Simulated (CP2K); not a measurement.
# GFN0-xTB run of C3H5FO (SMILES C=COCF)

Aim: the energy difference between two shapes of C3H5FO at GFN0-xTB, from 2 runs. 

The results are computed with CP2K 2026.2.

## (1) Starting point

C3H5FO has 10 atoms, charge 0, and is taken as a singlet. As SMILES, `C=COCF`. Geometry: relaxed at GFN2-xTB. This is one conformer, not always the lowest.

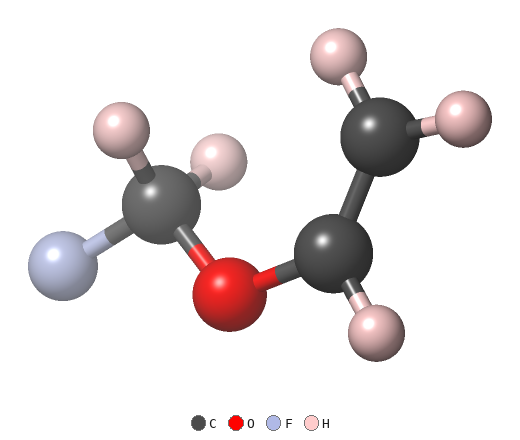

Viewed from a chosen angle; carbon dark grey, oxygen red, fluorine light blue, hydrogen pink.

## (2) The energy at GFN0-xTB

molecule.pdb

```
HETATM    1 C    MOL A   1      -0.958  -0.685   0.920  1.00  0.00           C
HETATM    2 C    MOL A   1      -0.241  -1.071  -0.122  1.00  0.00           C
HETATM    3 O    MOL A   1       0.608  -0.331  -0.880  1.00  0.00           O
HETATM    4 C    MOL A   1       0.760   1.007  -0.546  1.00  0.00           C
HETATM    5 F    MOL A   1       1.632   1.541  -1.431  1.00  0.00           F
HETATM    6 H    MOL A   1      -0.952   0.317   1.310  1.00  0.00           H
HETATM    7 H    MOL A   1      -1.591  -1.391   1.422  1.00  0.00           H
HETATM    8 H    MOL A   1      -0.262  -2.084  -0.499  1.00  0.00           H
HETATM    9 H    MOL A   1       1.192   1.134   0.462  1.00  0.00           H
HETATM   10 H    MOL A   1      -0.188   1.565  -0.637  1.00  0.00           H
END
```

mol.inp

```
&global
 project_name mol
 run_type ENERGY
 print_level MEDIUM
&end

&force_eval
 method Quickstep
 &dft
  charge 0
  multiplicity 1
  ! Quickstep
  &qs
   method XTB
   eps_default 1.0E-10
   &xtb
    gfn_type 0
    check_atomic_charges F
   &end
  &end
  &poisson
   periodic NONE
   poisson_solver ANALYTIC
  &end
  ! SCF settings
  &scf
   scf_guess ATOMIC
   eps_scf 1.0E-06
   max_scf 150
   added_mos 2
   &diagonalization
    algorithm STANDARD
   &end
   &mixing
    method DIRECT_P_MIXING
    alpha 0.4
   &end
  &end
  &print
   &moments
    periodic F
    reference COM
    max_moment 1
   &end
   &mo ON
    energies T
    occupation_numbers T
    ndigits 6
    &each
     qs_scf 0
    &end
    add_last NUMERIC
   &end
   &hirshfeld OFF
   &end
  &end
 &end
 &subsys
  ! vacuum box
  &cell
   abc [angstrom] 11.2 11.6 10.9
   periodic NONE
  &end
  &topology
   coord_file_name molecule.pdb
   coord_file_format PDB
   conn_file_format OFF
   &center_coordinates
   &end
  &end
 &end
&end
```

Run with:

```sh
$ OMP_NUM_THREADS=1 cp2k.psmp -i mol.inp -o mol.out
```

Output (excerpt; [...] marks lines left out):

```text
CP2K| version string:                                       CP2K version 2026.2
[...]
 GLOBAL| Method name                                                        CP2K
[...]
 GLOBAL| Run type                                                         ENERGY
[...]
                             - Atoms:                                         10
[...]
                             - Spherical basis functions:                     30
[...]
 Number of electrons:                                                         30
[...]
 TB_DIPOLE| Moment [Debye]          0.04268342      -0.15252705      -0.10034844
 TB_DIPOLE| Derivative [a.u.]       0.00000000       0.00000000       0.00000000
[...]
 ENERGY| Total FORCE_EVAL ( QS ) energy [hartree]            -16.220406663224750
[...]
```

It took 0.38 s on 1 thread of Arm Neoverse N1, shared host; peak memory 0.14 GiB.

## (3) The distorted shape at the same level

molecule.pdb

```
HETATM    1 C    MOL A   1      -0.932  -0.625   0.868  1.00  0.00           C
HETATM    2 C    MOL A   1      -0.169  -1.005  -0.208  1.00  0.00           C
HETATM    3 O    MOL A   1       0.776  -0.315  -0.898  1.00  0.00           O
HETATM    4 C    MOL A   1       0.782   0.996  -0.460  1.00  0.00           C
HETATM    5 F    MOL A   1       1.704   1.516  -1.334  1.00  0.00           F
HETATM    6 H    MOL A   1      -0.956   0.316   1.264  1.00  0.00           H
HETATM    7 H    MOL A   1      -1.597  -1.363   1.434  1.00  0.00           H
HETATM    8 H    MOL A   1      -0.217  -2.167  -0.572  1.00  0.00           H
HETATM    9 H    MOL A   1       1.236   1.107   0.486  1.00  0.00           H
HETATM   10 H    MOL A   1      -0.167   1.535  -0.666  1.00  0.00           H
END
```

calc.inp

```
&GLOBAL
  PROJECT calc
  RUN_TYPE ENERGY
  PRINT_LEVEL MEDIUM
&END GLOBAL
&FORCE_EVAL
  METHOD Quickstep
  &DFT
    &QS
      METHOD XTB
      EPS_DEFAULT 1.0E-10
      &XTB
        GFN_TYPE 0
        CHECK_ATOMIC_CHARGES F
      &END XTB
    &END QS
    &POISSON
      PERIODIC NONE
      POISSON_SOLVER ANALYTIC
    &END POISSON
    # self-consistent field
    &SCF
      SCF_GUESS ATOMIC
      EPS_SCF 1.0E-06
      MAX_SCF 150
      ADDED_MOS 2
      &DIAGONALIZATION
        ALGORITHM STANDARD
      &END DIAGONALIZATION
      &MIXING
        METHOD DIRECT_P_MIXING
        ALPHA 0.4
      &END MIXING
    &END SCF
    &PRINT
      &MOMENTS
        PERIODIC F
        REFERENCE COM
        MAX_MOMENT 1
      &END MOMENTS
      &MO ON
        ENERGIES T
        OCCUPATION_NUMBERS T
        NDIGITS 6
        &EACH
          QS_SCF 0
        &END EACH
        ADD_LAST NUMERIC
      &END MO
      &HIRSHFELD OFF
      &END HIRSHFELD
    &END PRINT
  &END DFT
  &SUBSYS
    &CELL
      ABC 11.3 11.7 10.8
      PERIODIC NONE
    &END CELL
    &TOPOLOGY
      COORD_FILE_NAME molecule.pdb
      COORD_FILE_FORMAT PDB
      CONN_FILE_FORMAT OFF
      &CENTER_COORDINATES
      &END CENTER_COORDINATES
    &END TOPOLOGY
  &END SUBSYS
&END FORCE_EVAL
```

Run with:

```sh
$ OMP_NUM_THREADS=1 cp2k.psmp calc.inp > calc.out
```

Output (excerpt; [...] marks lines left out):

```text
CP2K| version string:                                       CP2K version 2026.2
[...]
 GLOBAL| Method name                                                        CP2K
[...]
 GLOBAL| Run type                                                         ENERGY
[...]
                             - Atoms:                                         10
[...]
                             - Spherical basis functions:                     30
[...]
 Number of electrons:                                                         30
[...]
 TB_DIPOLE| Moment [Debye]          0.27859811       0.34440378      -0.13660711
 TB_DIPOLE| Derivative [a.u.]       0.00000000       0.00000000       0.00000000
[...]
 ENERGY| Total FORCE_EVAL ( QS ) energy [hartree]            -16.200707054677622
[...]
```

Wall time 0.4 s (1 thread of Arm Neoverse N1, shared host); peak memory 0.14 GiB.

## (4) What came out

Level: GFN0-xTB.

| quantity | value |
| --- | --- |
| first shape: total energy | -16.22041 Eh |
| first shape: dipole moment (from atomic charges alone) | 0.19 D |
| first shape: HOMO energy | -10.79 eV |
| first shape: LUMO energy | -6.27 eV |
| first shape: HOMO–LUMO gap | 4.51 eV |
| first shape: dispersion energy | -5.75 kJ/mol |
| distorted shape: total energy | -16.20071 Eh |
| distorted shape: dipole moment (from atomic charges alone) | 0.46 D |
| distorted shape: HOMO energy | -10.78 eV |
| distorted shape: LUMO energy | -6.67 eV |
| distorted shape: HOMO–LUMO gap | 4.11 eV |
| distorted shape: dispersion energy | -5.77 kJ/mol |
| energy change with the atoms displaced | 0.536 eV |

**Reading.** With the atoms displaced the energy rises by 0.54 eV (12.4 kcal/mol). The first shape isn't relaxed at this level, so the change isn't measured from a minimum. Mulliken charges (first shape) run from -0.29 on F5 to +0.57 on C4. Mulliken charges (distorted shape) run from -0.32 on F5 to +0.59 on C4.
